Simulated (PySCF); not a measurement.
## C6H6N (charge −1): NMR shielding calculation

System: C6H6N, charge −1, SMILES C=N[c-]1cccc1.
Method: GIAO PBE0/pcSseg-1 NMR shielding, non-relativistic, gas phase (PySCF 2.14.0).

The geometry comes from this level: GFN2-xTB. Figures and captions count atoms from 1; the log counts them from 0 in places.

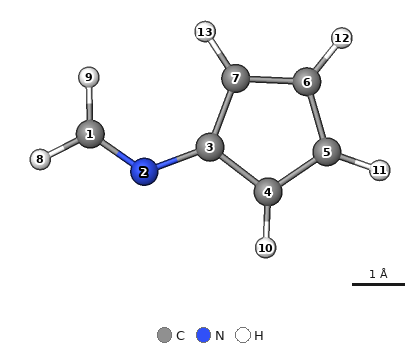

**Figure 1.** The structure (ball-and-stick view, seen on its broad side; atoms are numbered from 1 in the order of the input).

**The input**
```
{"job": {"kind": "nmr", "xc": "PBE0", "basis": "pcSseg-1"}, "charge": -1, "multiplicity": 1}
C      2.573943    -0.017686    -0.122877
N      1.554159     0.739864    -0.230344
C      0.270180     0.326888    -0.083528
C     -0.824434     1.216750    -0.223533
C     -1.986042     0.507758    -0.016246
C     -1.643159    -0.832293     0.257419
C     -0.272217    -0.950861     0.217988
H      3.556686     0.424930    -0.260341
H      2.563740    -1.093328     0.097176
H     -0.741826     2.268751    -0.454485
H     -2.995617     0.900128    -0.052882
H     -2.348077    -1.630187     0.463515
H      0.288276    -1.860228     0.390411
```

The first line tells a small driver script what to run in PySCF; the rest is the geometry in Å.

Launch command:
```bash
OMP_NUM_THREADS=1 python <driver script> task.json out
```

**The program's output**
```
coarse grid: 11304 points
cycle   1  E = -286.4363149567  dE =  1.289e+00  |g| = 6.135e-01  |ddm| = 3.506e+00
cycle   2  E = -286.3103314402  dE =  1.260e-01  |g| = 9.296e-01  |ddm| = 1.918e+00
cycle   3  E = -286.5470364134  dE = -2.367e-01  |g| = 1.685e-01  |ddm| = 1.178e+00
cycle   4  E = -286.5546528400  dE = -7.616e-03  |g| = 4.436e-02  |ddm| = 2.264e-01
cycle   5  E = -286.5551520069  dE = -4.992e-04  |g| = 1.336e-02  |ddm| = 5.293e-02
cycle   6  E = -286.5551892027  dE = -3.720e-05  |g| = 5.138e-03  |ddm| = 1.817e-02
cycle   7  E = -286.5551958530  dE = -6.650e-06  |g| = 6.450e-04  |ddm| = 5.364e-03
final grid: 110472 points
cycle   8  E = -286.5956784131  dE = -2.855e-05  |g| = 7.152e-03  |ddm| = 3.649e-02
cycle   9  E = -286.5956734451  dE =  4.968e-06  |g| = 8.461e-03  |ddm| = 1.727e-02
cycle  10  E = -286.5956915549  dE = -1.811e-05  |g| = 1.689e-03  |ddm| = 9.570e-03
cycle  11  E = -286.5956923182  dE = -7.633e-07  |g| = 2.523e-04  |ddm| = 1.713e-03
cycle  12  E = -286.5956923334  dE = -1.527e-08  |g| = 6.555e-05  |ddm| = 2.691e-04
cycle  13  E = -286.5956923341  dE = -7.227e-10  |g| = 3.606e-05  |ddm| = 1.120e-04
cycle  14  E = -286.5956923345  dE = -3.150e-10  |g| = 6.642e-06  |ddm| = 4.148e-05
```

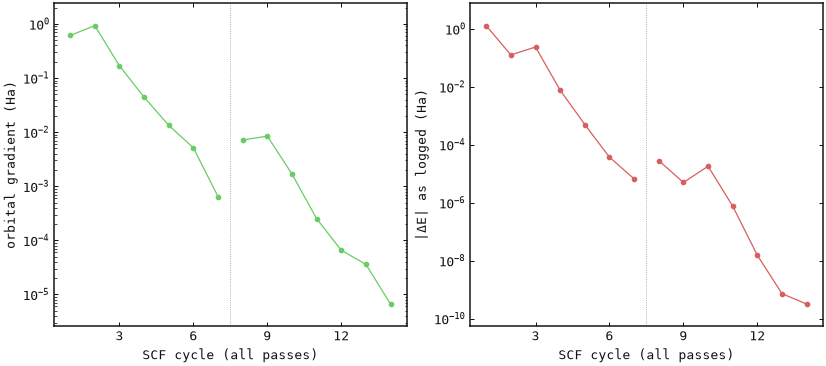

**Figure 2.** Convergence of the self-consistent field: orbital gradient and size of the energy change against the SCF cycle. The dotted line marks the change from a coarse to the final integration grid. The first 7 cycles use a coarse grid, the final grid takes over at cycle 8, and the field converges after 14 cycles in all.

```
converged SCF energy = -286.5956923345

GIAO shielding tensors (ppm)
atom      isotropic    diamagn.    paramagn.     s11        s22        s33       span
  0 C       76.551     253.506    -176.955     -4.863    109.895    124.623    129.486
  1 N     -130.019     327.443    -457.462   -491.866   -181.424    283.235    775.101
  2 C       48.439     250.245    -201.805      8.106     19.686    117.526    109.419
  3 C       70.817     249.164    -178.347    -11.183     77.331    146.302    157.486
  4 C       81.597     252.912    -171.314     -1.523     86.733    159.582    161.105
  5 C       78.202     253.186    -174.984     -4.328     82.476    156.458    160.787
  6 C       97.649     253.327    -155.678     22.009     90.320    180.618    158.609
  7 H       26.166      29.988      -3.822     23.435     26.397     28.664      5.229
  8 H       24.621      32.434      -7.813     21.771     23.806     28.287      6.516
  9 H       25.906      32.249      -6.343     24.954     25.528     27.238      2.284
 10 H       26.326      32.117      -5.791     24.651     26.465     27.862      3.211
 11 H       26.140      32.318      -6.178     24.165     26.519     27.735      3.571
 12 H       25.636      33.613      -7.977     22.726     25.851     28.331      5.605
```

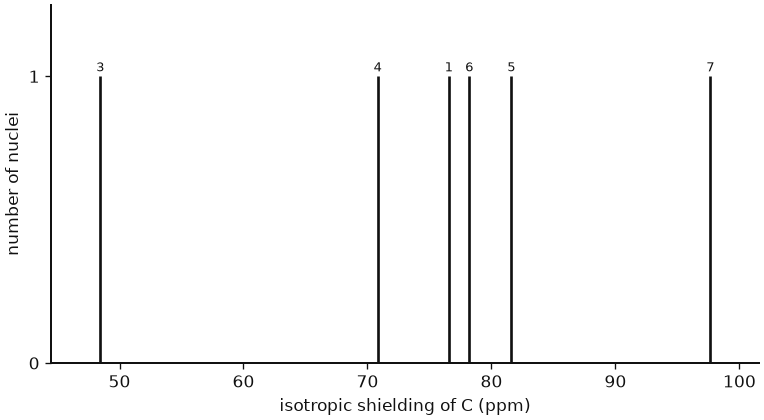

**Figure 3.** Isotropic shieldings of the carbon nuclei in this fixed geometry, labelled by atom number; shielding grows to the right, so chemical shift grows to the left. The least shielded is C3 (48.4 ppm), the most shielded C7 (97.6 ppm).

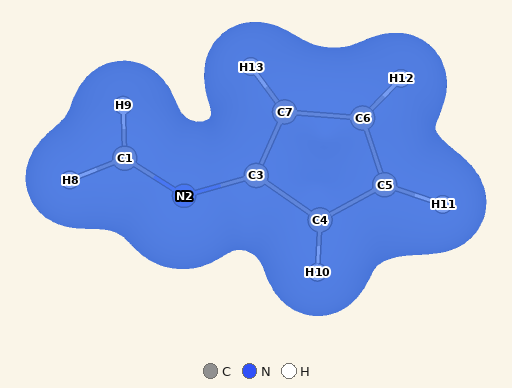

**Figure 4.** Isosurface of the electron density at 0.1 e/Å³ (blue), seen at a tilt. At this value the surface is in one piece. On the grid the lowest density along these lines, outside the cores, is 2.5 e/Å³ (C–N, 1.27 Å), 2.1 e/Å³ (C–C, 1.38 Å), 1.9 e/Å³ (C–H, 1.08 Å) and 2.2 e/Å³ (C–N, 1.36 Å).

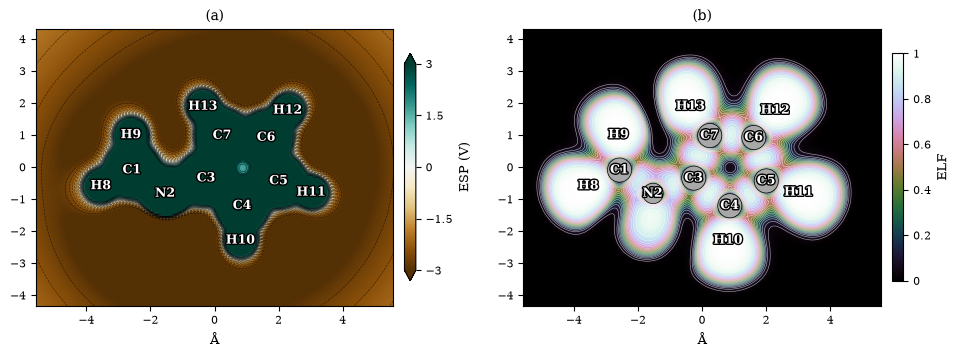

**Figure 5.** (a) electrostatic potential; (b) electron localisation function on the molecular plane. Grey discs, where drawn, cover atomic cores. The plane passes through C, N and H nuclei. C–N (1.27 Å): the ELF peaks at about 0.90 between the atoms; a double or triple bond. C–C (1.38 Å): the ELF peaks at about 0.95 between the atoms (a shared electron pair). C–N (1.36 Å): the ELF peaks at about 0.95 between the atoms, which marks localised, shared-pair bonding. C–C (1.42 Å): the ELF peaks at about 0.95 between the atoms, which marks localised, shared-pair bonding.

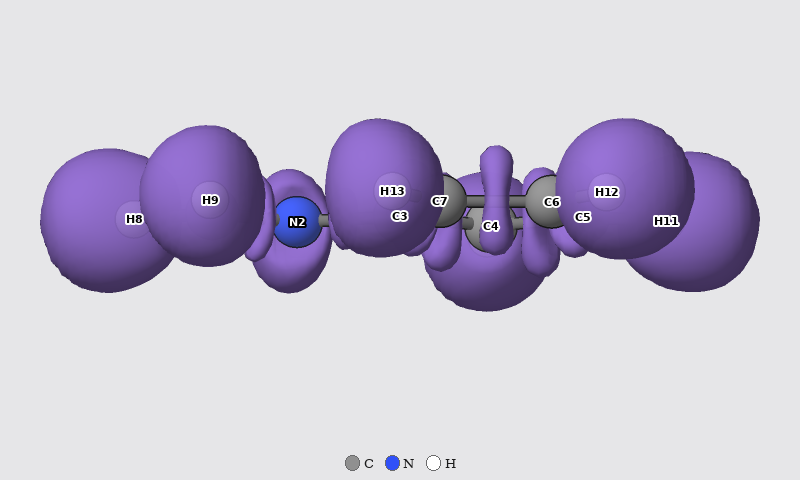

**Figure 6.** Isosurface of the electron localisation function at 0.85 (purple), seen from the side. Core shells and regions of very low density are left out. Profiles from the grid: C–N (1.27 Å): the ELF peaks at about 0.90 between the atoms (a multiple bond by its length, whose ELF region spreads away from the axis). C–C (1.38 Å): the ELF peaks at about 0.95 between the atoms, which marks a covalent bond.

**Summary**

```csv
quantity,value
outcome,converged
total energy,−286.595692 hartree
HOMO,−0.18 eV
LUMO,4.33 eV
"isotropic shielding, C",48.4 to 97.6 ppm
"isotropic shielding, N",−130.0 ppm
"isotropic shielding, H",24.6 to 26.3 ppm
hardware,"1 CPU thread, shared host"
wall time,36 s
peak memory,0.71 GiB
```

Hardware used: one thread of AMD EPYC 7R43. The machine was shared with other jobs.
